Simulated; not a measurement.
# AlAs wire along [111], 38 atoms a period, H-terminated: bands along the axis

What gap, if any, does the AlAs wire along [111], 38 atoms a period, H-terminated have, and how many channels would it open?

Method: DFT PBE, plane waves, PAW; relaxation of a wire's period; PAW set soft_1, in the first sound run; inputs show where later runs differ.

## (1) Starting point

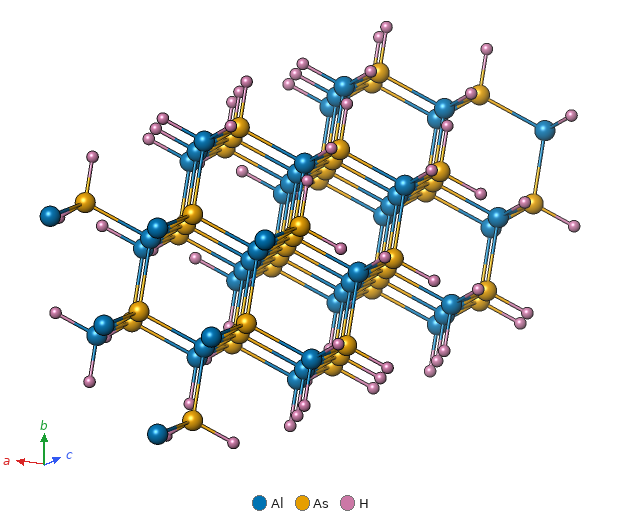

Start, viewed at a slant to the c axis; aluminium blue, arsenic orange, hydrogen pink. 1×1×2 cells are drawn. Some periodic images of atoms are drawn too.

The cell holds 68 atoms: 19 Al, 19 As and 30 H. Cell: a = 17.467 Å, b = 19.099 Å, c = 9.925 Å, α = 90.0°, β = 90.0°, γ = 90.0°. Vacuum lies along a and b. The structure's axis is c.

## (2) Relaxation of atoms and period

Band widths follow the bond lengths, so the wire is relaxed first. The atoms and the third cell vector are free; the box across stays fixed as vacuum. A Fermi-Dirac smearing is set since the result may be a metal. The pressure printed is a third of the stress's trace over the whole box, vacuum included; only the stress along the axis is relaxed.

input.yaml reads:

```yaml
crystal:
  lattice:
    - [17.467, 0.0, 0.0]
    - [0.0, 19.099, 0.0]
    - [0.0, 0.0, 9.9246511274]
  atoms:
    - { symbol: Al, position: [0.268042574, 0.622964465, 0.0] }
    - { symbol: Al, position: [0.384024764, 0.439243115, 0.0] }
    - { symbol: Al, position: [0.500006955, 0.622964465, 0.0] }
    - { symbol: As, position: [0.268042574, 0.622964465, 0.25] }
    - { symbol: As, position: [0.384024764, 0.439243115, 0.25] }
    - { symbol: As, position: [0.500006955, 0.255521765, 0.25] }
    - { symbol: As, position: [0.500006955, 0.622964465, 0.25] }
    - { symbol: As, position: [0.615989146, 0.439243115, 0.25] }
    - { symbol: As, position: [0.731971337, 0.622964465, 0.25] }
    - { symbol: H, position: [0.194652774, 0.416753652, 0.28060268] }
    - { symbol: H, position: [0.268042574, 0.300500691, 0.28060268] }
    - { symbol: H, position: [0.426617156, 0.784196351, 0.28060268] }
    - { symbol: H, position: [0.573396755, 0.784196351, 0.28060268] }
    - { symbol: H, position: [0.731971337, 0.300500691, 0.28060268] }
    - { symbol: H, position: [0.805361137, 0.416753652, 0.28060268] }
    - { symbol: H, position: [0.195587676, 0.584707121, 0.302058925] }
    - { symbol: H, position: [0.268042574, 0.699479152, 0.302058925] }
    - { symbol: H, position: [0.427552057, 0.217264422, 0.302058925] }
    - { symbol: H, position: [0.572461853, 0.217264422, 0.302058925] }
    - { symbol: H, position: [0.731971337, 0.699479152, 0.302058925] }
    - { symbol: H, position: [0.804426235, 0.584707121, 0.302058925] }
    - { symbol: Al, position: [0.268042574, 0.378002665, 0.333333333] }
    - { symbol: Al, position: [0.384024764, 0.561724015, 0.333333333] }
    - { symbol: Al, position: [0.500006955, 0.378002665, 0.333333333] }
    - { symbol: Al, position: [0.500006955, 0.745445364, 0.333333333] }
    - { symbol: Al, position: [0.615989146, 0.561724015, 0.333333333] }
    - { symbol: Al, position: [0.731971337, 0.378002665, 0.333333333] }
    - { symbol: As, position: [0.268042574, 0.378002665, 0.583333333] }
    - { symbol: As, position: [0.384024764, 0.561724015, 0.583333333] }
    - { symbol: As, position: [0.500006955, 0.378002665, 0.583333333] }
    - { symbol: As, position: [0.500006955, 0.745445364, 0.583333333] }
    - { symbol: As, position: [0.615989146, 0.561724015, 0.583333333] }
    - { symbol: As, position: [0.731971337, 0.378002665, 0.583333333] }
    - { symbol: H, position: [0.194652774, 0.539234552, 0.613936014] }
    - { symbol: H, position: [0.310634965, 0.722955901, 0.613936014] }
    - { symbol: H, position: [0.384024764, 0.239260241, 0.613936014] }
    - { symbol: H, position: [0.615989146, 0.239260241, 0.613936014] }
    - { symbol: H, position: [0.689378946, 0.722955901, 0.613936014] }
    - { symbol: H, position: [0.805361137, 0.539234552, 0.613936014] }
    - { symbol: H, position: [0.195587676, 0.339745321, 0.635392258] }
    - { symbol: H, position: [0.500006955, 0.821960052, 0.635392258] }
    - { symbol: H, position: [0.804426235, 0.339745321, 0.635392258] }
    - { symbol: Al, position: [0.268042574, 0.500483565, 0.666666667] }
    - { symbol: Al, position: [0.384024764, 0.316762215, 0.666666667] }
    - { symbol: Al, position: [0.384024764, 0.684204914, 0.666666667] }
    - { symbol: Al, position: [0.500006955, 0.500483565, 0.666666667] }
    - { symbol: Al, position: [0.615989146, 0.684204914, 0.666666667] }
    - { symbol: Al, position: [0.615989146, 0.316762215, 0.666666667] }
    - { symbol: Al, position: [0.731971337, 0.500483565, 0.666666667] }
    - { symbol: As, position: [0.268042574, 0.500483565, 0.916666667] }
    - { symbol: As, position: [0.384024764, 0.316762215, 0.916666667] }
    - { symbol: As, position: [0.384024764, 0.684204914, 0.916666667] }
    - { symbol: As, position: [0.500006955, 0.500483565, 0.916666667] }
    - { symbol: As, position: [0.615989146, 0.684204914, 0.916666667] }
    - { symbol: As, position: [0.615989146, 0.316762215, 0.916666667] }
    - { symbol: As, position: [0.731971337, 0.500483565, 0.916666667] }
    - { symbol: H, position: [0.194652774, 0.661715451, 0.947269347] }
    - { symbol: H, position: [0.500006955, 0.178019792, 0.947269347] }
    - { symbol: H, position: [0.805361137, 0.661715451, 0.947269347] }
    - { symbol: H, position: [0.195587676, 0.462226221, 0.968725591] }
    - { symbol: H, position: [0.311569867, 0.278504871, 0.968725591] }
    - { symbol: H, position: [0.384024764, 0.760719602, 0.968725591] }
    - { symbol: H, position: [0.615989146, 0.760719602, 0.968725591] }
    - { symbol: H, position: [0.688444044, 0.278504871, 0.968725591] }
    - { symbol: H, position: [0.804426235, 0.462226221, 0.968725591] }
    - { symbol: Al, position: [0.500006955, 0.255521765, 0.0] }
    - { symbol: Al, position: [0.615989146, 0.439243115, 0.0] }
    - { symbol: Al, position: [0.731971337, 0.622964465, 0.0] }
kpoints:
  mp_grid: { grid: [1, 1, 9] }
scf:
  occupations: { method: fermi_dirac, width: 0.05 }
hamiltonian:
  xc: pbe
  pseudopotentials: { kind: paw, paw: { folder: soft_1 } }
relax:
  cell: { fix: [a, b, alpha, beta, gamma] }
  max_steps: 45
  f_tol: 0.03
```

Run with:

```bash
> dft run input.yaml --threads 4 --pin off --max-ram 16384MiB --backend cpu --events-out ev --progress --plain --runs-dir out
```

Numbers of over 12 decimals in the logs are rounded to 6 here.

Log:

```text
Engine: dft, aarch64-unknown-linux-gnu
Pseudopotentials: kind: paw
Pseudopotential: Al, paw, valence charge 3, recommended cutoff 420 eV (normal), soft_1/Al.paw
Pseudopotential: As, paw, valence charge 15, recommended cutoff 420 eV (normal), soft_1/As.paw
Pseudopotential: H, paw, valence charge 1, recommended cutoff 420 eV (normal), soft_1/H.paw
Functional definition: PBE
  parameter kappa = 0.804
  parameter beta = 0.066725
  exchange = pbe_x(kappa = kappa, mu = beta*pi^2/3)
  correlation = pbe_c(beta = beta)
Crystal: 68 atoms, lattice volume = 3310.886 Å³
Basis set: ecut = 420 eV, 64681 PW (Γ), exchange–correlation on 240×256×144 points (8 copies of the dense FFT grid, shifted against one another)
Bands: 254, of which v1, the nominal top of the filled ones, is band 186 counted from 1 (185 counted from 0)
Symmetry: 2 space group operations
Space group: Pm (ITA 6), of the structure as read, at distance tolerance 1.5e-4 Å
k-points: 5 of 9 (time reversal used)
Non-local potential: Al, projectors of the file, l = 0: 2, l = 1: 2, l = 2: 1
Non-local potential: As, projectors of the file, l = 0: 2, l = 1: 2, l = 2: 3, l = 3: 1
Non-local potential: H, projectors of the file, l = 0: 2, l = 1: 1
PAW form: soft (Blöchl's): semilocal exchange-correlation on the pseudo side does not see the compensation charge
PAW one-centre angular grid: Al, 110 points (default); XC on 64 Gauss nodes
PAW one-centre angular grid: As, 590 points (default); XC on 64 Gauss nodes
PAW one-centre angular grid: H, 110 points (default); XC on 64 Gauss nodes
Initial density: superposition of atomic densities (neutral atoms: chi_scale 0, normalization atom)
Initial wavefunctions: pseudopotential atomic-orbital guess
Functional: x = pbe(κ = 0.804, μ = 0.219515), c = pbe(β = 0.066725)
SCF iter   1: F=—  HF=-102974.737185 eV  |F-HF|=—  |Δ(HF+E_count)|=         —  Δρ=3.43e-2  dr2=4.24e1  ethr=3.10e-3  ⟨swp⟩=7.0  Hψ=4634  notcnv=0  defer=71
preconditioner: auto → Resta (q_TF=auto, 1.895 Å⁻¹)  ε∞=1.9  [insulator: Δε(μ)=3.156 eV  Ē_g=9.392 eV  σ=0.050 eV  W_gap=1.00  n_scr=360 (ndim 8)  ℏωp=8.7 eV  f_vac=0.565  D(μ)=0.00/eV (n_scr^D=0)  ε∞_Penn≈1.9  vacuum switching on, ρ_ref=6.4e-3 e/Å³]
SCF iter   2: F=—  HF=-102963.293490 eV  |F-HF|=—  |Δ(HF+E_count)|=    1.14e1  Δρ=1.47e-2  dr2=8.04e0  ethr=3.10e-3  ⟨swp⟩=3.0  Hψ=1736  notcnv=0  defer=312
SCF iter   3: F=—  HF=-102961.237087 eV  |F-HF|=—  |Δ(HF+E_count)|=    2.06e0  Δρ=3.13e-3  dr2=1.09e0  ethr=2.16e-3  ⟨swp⟩=3.8  Hψ=1382  notcnv=0  defer=312
SCF iter   4: F=—  HF=-102961.061457 eV  |F-HF|=—  |Δ(HF+E_count)|=   1.76e-1  Δρ=1.39e-3  dr2=1.00e-1  ethr=2.94e-4  ⟨swp⟩=4.0  Hψ=1637  notcnv=0  defer=310
SCF iter   5: F=—  HF=-102961.069178 eV  |F-HF|=—  |Δ(HF+E_count)|=   7.72e-3  Δρ=4.70e-4  dr2=1.18e-2  ethr=2.69e-5  ⟨swp⟩=3.0  Hψ=1703  notcnv=0  defer=310
SCF iter   6: F=—  HF=-102961.068944 eV  |F-HF|=—  |Δ(HF+E_count)|=   2.34e-4  Δρ=1.54e-4  dr2=8.99e-4  ethr=3.17e-6  ⟨swp⟩=2.0  Hψ=1665  notcnv=0  defer=310
SCF iter   7: F=—  HF=-102961.069756 eV  |F-HF|=—  |Δ(HF+E_count)|=   8.12e-4  Δρ=4.78e-5  dr2=2.16e-4  ethr=2.42e-7  ⟨swp⟩=2.0  Hψ=1403  notcnv=0  defer=310
SCF iter   8: F=—  HF=-102961.069802 eV  |F-HF|=—  |Δ(HF+E_count)|=   4.59e-5  Δρ=1.74e-5  dr2=1.58e-5  ethr=5.81e-8  ⟨swp⟩=2.4  Hψ=1660  notcnv=0  defer=310
SCF iter   9: F=—  HF=-102961.069923 eV  |F-HF|=—  |Δ(HF+E_count)|=   1.21e-4  Δρ=5.68e-6  dr2=1.30e-6  ethr=4.24e-9  ⟨swp⟩=2.0  Hψ=1975  notcnv=0  defer=310
SCF iter  10: F=—  HF=-102961.069926 eV  |F-HF|=—  |Δ(HF+E_count)|=   2.45e-6  Δρ=1.74e-6  dr2=3.06e-7  ethr=3.50e-10  ⟨swp⟩=2.0  Hψ=1665  notcnv=0  defer=310
SCF iter  11: F=-102961.069926 eV  HF=-102961.069926 eV  |F-HF|=4.68e-8  |Δ(HF+E_count)|=   1.34e-7  Δρ=7.54e-7  dr2=8.18e-8  ethr=2.69e-11  ⟨swp⟩=4.6  Hψ=3528  notcnv=0
SCF 1 converged in 11 iterations: F = -102961.069926 eV  dr2 = 8.18e-8
  greatest PAW one-centre occupation: 0.999 electrons in one spin orbital (limit 2), on the As atom at site 5 (counted from 0), in its partial waves of l = 2
relax step   1: F+E_penalty+E_count = -102961.06992586 eV  Δ(F+E_penalty+E_count) = +0.000e0 eV  max|allowed force component| = 7.236e-1 eV/Å  Δτ_max = 0.0000 Å  P = +0.036 GPa  Ω = 3310.886 Å³  fix = [a, b, alpha, beta, gamma]  reactions: a -0.098, b -0.100 GPa; alpha -0.001 GPa/rad  (11 SCF iters, dr2 threshold 1.00e-7 eV, accepted)
Crystal: 68 atoms, lattice volume = 3324.358 Å³
Basis set: ecut = 420 eV, 64917 PW (Γ), exchange–correlation on 240×256×144 points (8 copies of the dense FFT grid, shifted against one another)
Initial density: handed on by an earlier stage of this run
Initial wavefunctions: those handed on with the density
iter 1 solved again at ethr=6.83e-4 eV; its pass at ethr=3.10e-3 eV (dr2=2.54e0 eV) is discarded
SCF iter   1: F=—  HF=-102963.314673 eV  |F-HF|=—  |Δ(HF+E_count)|=         —  Δρ=8.79e-3  dr2=2.57e0  ethr=6.83e-4  ⟨swp⟩=5.6  Hψ=6106  notcnv=0
preconditioner: auto → Resta (q_TF=auto, 1.894 Å⁻¹)  ε∞=1.9  [insulator: Δε(μ)=2.619 eV  Ē_g=8.930 eV  σ=0.050 eV  W_gap=1.00  n_scr=362 (ndim 8)  ℏωp=8.7 eV  f_vac=0.604  D(μ)=0.00/eV (n_scr^D=0)  ε∞_Penn≈1.9  vacuum switching on, ρ_ref=5.8e-3 e/Å³]
SCF iter   2: F=—  HF=-102962.740364 eV  |F-HF|=—  |Δ(HF+E_count)|=   5.74e-1  Δρ=4.16e-3  dr2=4.81e-1  ethr=6.83e-4  ⟨swp⟩=4.0  Hψ=2324  notcnv=0
SCF iter   3: F=—  HF=-102962.683091 eV  |F-HF|=—  |Δ(HF+E_count)|=   5.73e-2  Δρ=1.13e-3  dr2=1.52e-1  ethr=1.29e-4  ⟨swp⟩=4.2  Hψ=2198  notcnv=0  defer=124
SCF iter   4: F=—  HF=-102962.656829 eV  |F-HF|=—  |Δ(HF+E_count)|=   2.63e-2  Δρ=3.56e-4  dr2=4.30e-3  ethr=4.10e-5  ⟨swp⟩=2.8  Hψ=1490  notcnv=0  defer=294
SCF iter   5: F=—  HF=-102962.657797 eV  |F-HF|=—  |Δ(HF+E_count)|=   9.68e-4  Δρ=8.91e-5  dr2=3.98e-4  ethr=1.16e-6  ⟨swp⟩=2.0  Hψ=1686  notcnv=0  defer=294
SCF iter   6: F=—  HF=-102962.657851 eV  |F-HF|=—  |Δ(HF+E_count)|=   5.32e-5  Δρ=2.92e-5  dr2=6.74e-5  ethr=1.07e-7  ⟨swp⟩=2.0  Hψ=1566  notcnv=0  defer=294
SCF iter   7: F=-102962.657856 eV  HF=-102962.657855 eV  |F-HF|=9.83e-7  |Δ(HF+E_count)|=   4.46e-6  Δρ=7.67e-6  dr2=3.10e-6  ethr=1.83e-9  ⟨swp⟩=3.0  Hψ=4153  notcnv=0
SCF 2 converged in 7 iterations: F = -102962.657856 eV  dr2 = 3.10e-6
  greatest PAW one-centre occupation: 0.999 electrons in one spin orbital (limit 2), on the As atom at site 8 (counted from 0), in its partial waves of l = 2
[...]
atom   1  Al    -0.01135922     0.00661920    -0.01084534
  atom   2  Al     0.00132287     0.00096033     0.00801543
  atom   3  Al    -0.00000000    -0.00152921     0.00813426
  atom   4  As     0.01143532    -0.00662389     0.00659972
  atom   5  As    -0.00351304    -0.00212692     0.01263986
  atom   6  As     0.00000000     0.01332405     0.00656780
  atom   7  As    -0.00000000     0.00328145     0.01273075
  atom   8  As     0.00351304    -0.00212692     0.01263986
  atom   9  As    -0.01143532    -0.00662389     0.00659972
  atom  10  H      0.00452208    -0.00026836    -0.00077312
  atom  11  H      0.00225773     0.00401867    -0.00069103
  atom  12  H      0.00274680    -0.00385323    -0.00063416
  atom  13  H     -0.00274680    -0.00385323    -0.00063416
  atom  14  H     -0.00225773     0.00401867    -0.00069103
  atom  15  H     -0.00452208    -0.00026836    -0.00077312
  atom  16  H      0.00239326     0.00541599     0.00351989
  atom  17  H     -0.00347170    -0.00477200     0.00357355
  atom  18  H      0.00577687    -0.00068287     0.00351113
  atom  19  H     -0.00577687    -0.00068287     0.00351113
  atom  20  H      0.00347170    -0.00477200     0.00357355
  atom  21  H     -0.00239326     0.00541599     0.00351989
  atom  22  Al    -0.01219610    -0.00715007    -0.00342106
  atom  23  Al    -0.00791375     0.00473466    -0.01843311
  atom  24  Al     0.00000000    -0.00900273    -0.01825334
  atom  25  Al     0.00000000     0.01452734    -0.00361379
  atom  26  Al     0.00791375     0.00473466    -0.01843311
  atom  27  Al     0.01219610    -0.00715007    -0.00342106
  atom  28  As    -0.00866038    -0.00519132    -0.01755244
  atom  29  As    -0.01136512     0.00641226     0.00475691
  atom  30  As    -0.00000000    -0.01350322     0.00469113
  atom  31  As     0.00000000     0.01044733    -0.01760017
  atom  32  As     0.01136512     0.00641226     0.00475691
  atom  33  As     0.00866038    -0.00519132    -0.01755244
  atom  34  H     -0.00072725    -0.00077835     0.00273884
  atom  35  H      0.00023775     0.00097644     0.00269407
  atom  36  H     -0.00093431    -0.00039187     0.00278184
  atom  37  H      0.00093431    -0.00039187     0.00278184
  atom  38  H     -0.00023775     0.00097644     0.00269407
  atom  39  H      0.00072725    -0.00077835     0.00273884
  atom  40  H      0.00662583     0.00382568     0.01018644
[...]
atom  57  H      0.00518613    -0.00298707     0.00529179
  atom  58  H      0.00000000     0.00571460     0.00519147
  atom  59  H     -0.00518613    -0.00298707     0.00529179
  atom  60  H      0.00409724     0.00126803     0.00125411
  atom  61  H      0.00320813     0.00283291     0.00130223
  atom  62  H      0.00095306    -0.00412836     0.00125851
  atom  63  H     -0.00095306    -0.00412836     0.00125851
  atom  64  H     -0.00320813     0.00283291     0.00130223
  atom  65  H     -0.00409724     0.00126803     0.00125411
  atom  66  Al    -0.00000000    -0.01249791    -0.01086530
  atom  67  Al    -0.00132287     0.00096033     0.00801543
  atom  68  Al     0.01135922     0.00661920    -0.01084534
  max |Σ_I F_I| component: 1.54e-6 eV/Å
--- Stress (GPa, compression-positive) ---
       -0.000759      -0.000000      -0.000000
       -0.000000      -0.003322       0.000023
       -0.000000       0.000022       0.008896
  P = ⅓ Tr σ = 0.0016 GPa (0.016 kbar)
--- Relaxed structure (4 steps of the walk, 4 accepted, 1 SCFs on fresh bases) ---
  F+E_penalty+E_count = -102962.77613614 eV   max|allowed force component| = 1.843e-2 eV/Å   (the final SCF, on the basis selected at the relaxed cell)
  cell:  # Å, volume = 3321.0174 Å³
    - [17.467, 0, 0]
    - [0, 19.099, 0]
    - [0, 0, 9.955022]
  atoms:
    - { symbol: Al, position: [0.260682, 0.626867, -0.00509004] }
    - { symbol: Al, position: [0.385762, 0.440175, 0.010012] }
    - { symbol: Al, position: [0.500000, 0.621147, 0.010002] }
    - { symbol: As, position: [0.274625, 0.619488, 0.245741] }
    - { symbol: As, position: [0.381785, 0.438064, 0.257255] }
    - { symbol: As, position: [0.500000, 0.262471, 0.245722] }
    - { symbol: As, position: [0.500000, 0.625336, 0.257251] }
    - { symbol: As, position: [0.618215, 0.438064, 0.257255] }
    - { symbol: As, position: [0.725375, 0.619488, 0.245741] }
    - { symbol: H, position: [0.190391, 0.421298, 0.276707] }
    - { symbol: H, position: [0.270230, 0.294827, 0.276750] }
    - { symbol: H, position: [0.420148, 0.785281, 0.276747] }
    - { symbol: H, position: [0.579852, 0.785281, 0.276747] }
    - { symbol: H, position: [0.729770, 0.294827, 0.276750] }
    - { symbol: H, position: [0.809609, 0.421298, 0.276707] }
    - { symbol: H, position: [0.202429, 0.588218, 0.305265] }
    - { symbol: H, position: [0.268136, 0.692305, 0.305259] }
    - { symbol: H, position: [0.434292, 0.220909, 0.305210] }
    - { symbol: H, position: [0.565708, 0.220909, 0.305210] }
    - { symbol: H, position: [0.731864, 0.692305, 0.305259] }
    - { symbol: H, position: [0.797571, 0.588218, 0.305265] }
    - { symbol: Al, position: [0.261012, 0.374282, 0.325834] }
    - { symbol: Al, position: [0.389429, 0.558881, 0.343769] }
    - { symbol: Al, position: [0.500000, 0.383717, 0.343755] }
    - { symbol: Al, position: [0.500000, 0.752890, 0.325878] }
    - { symbol: Al, position: [0.610571, 0.558881, 0.343769] }
    - { symbol: Al, position: [0.738988, 0.374282, 0.325834] }
    - { symbol: As, position: [0.273699, 0.380986, 0.577424] }
    - { symbol: As, position: [0.383698, 0.561902, 0.590945] }
    - { symbol: As, position: [0.500000, 0.377654, 0.590935] }
    - { symbol: As, position: [0.500000, 0.739495, 0.577452] }
    - { symbol: As, position: [0.616302, 0.561902, 0.590945] }
    - { symbol: As, position: [0.726301, 0.380986, 0.577424] }
    - { symbol: H, position: [0.188233, 0.542595, 0.614143] }
    - { symbol: H, position: [0.304198, 0.726311, 0.614126] }
    - { symbol: H, position: [0.384030, 0.232474, 0.614207] }
    - { symbol: H, position: [0.615970, 0.232474, 0.614207] }
    - { symbol: H, position: [0.695802, 0.726311, 0.614126] }
    - { symbol: H, position: [0.811767, 0.542595, 0.614143] }
    - { symbol: H, position: [0.203205, 0.343752, 0.632228] }
    - { symbol: H, position: [0.500000, 0.813939, 0.632257] }
    - { symbol: H, position: [0.796795, 0.343752, 0.632228] }
    - { symbol: Al, position: [0.263325, 0.502398, 0.662516] }
    - { symbol: Al, position: [0.383467, 0.312070, 0.662517] }
    - { symbol: Al, position: [0.379857, 0.687011, 0.662518] }
    - { symbol: Al, position: [0.500000, 0.500491, 0.670121] }
    - { symbol: Al, position: [0.620143, 0.687011, 0.662518] }
    - { symbol: Al, position: [0.616533, 0.312070, 0.662517] }
    - { symbol: Al, position: [0.736675, 0.502398, 0.662516] }
    - { symbol: As, position: [0.274041, 0.503993, 0.914331] }
    - { symbol: As, position: [0.390329, 0.319765, 0.914329] }
    - { symbol: As, position: [0.383700, 0.677716, 0.914328] }
    - { symbol: As, position: [0.500000, 0.500491, 0.920217] }
    - { symbol: As, position: [0.616300, 0.677716, 0.914328] }
    - { symbol: As, position: [0.609671, 0.319765, 0.914329] }
    - { symbol: As, position: [0.725959, 0.503993, 0.914331] }
    - { symbol: H, position: [0.185060, 0.666751, 0.949954] }
    - { symbol: H, position: [0.500000, 0.167924, 0.949887] }
    - { symbol: H, position: [0.814940, 0.666751, 0.949954] }
    - { symbol: H, position: [0.203587, 0.466620, 0.968483] }
    - { symbol: H, position: [0.319719, 0.282635, 0.968473] }
    - { symbol: H, position: [0.383859, 0.752206, 0.968462] }
    - { symbol: H, position: [0.616141, 0.752206, 0.968462] }
    - { symbol: H, position: [0.680281, 0.282635, 0.968473] }
    - { symbol: H, position: [0.796413, 0.466620, 0.968483] }
    - { symbol: Al, position: [0.500000, 0.247767, -0.00510243] }
    - { symbol: Al, position: [0.614238, 0.440175, 0.010012] }
    - { symbol: Al, position: [0.739318, 0.626867, -0.00509004] }
[key lines of the parts left out:]
SCF converged after 6 iterations
Free energy (F): -102962.776136 eV
Fermi energy:    -1.301242 eV
```

Elapsed: 14 min, on 4 threads of Arm Neoverse V1, shared host; peak memory 11 GiB.

(Continued in part 2 of 2.)

[Logs are printed without paths, hosts, clocks, repeated set-up lines and the standing remarks that a program may print on its own settings, such as how far it seeks lower states.]

[Hosts, paths, dates, database ids (printed as entryN), source tags and the programs' standing remarks are cut or masked in the printed files.]
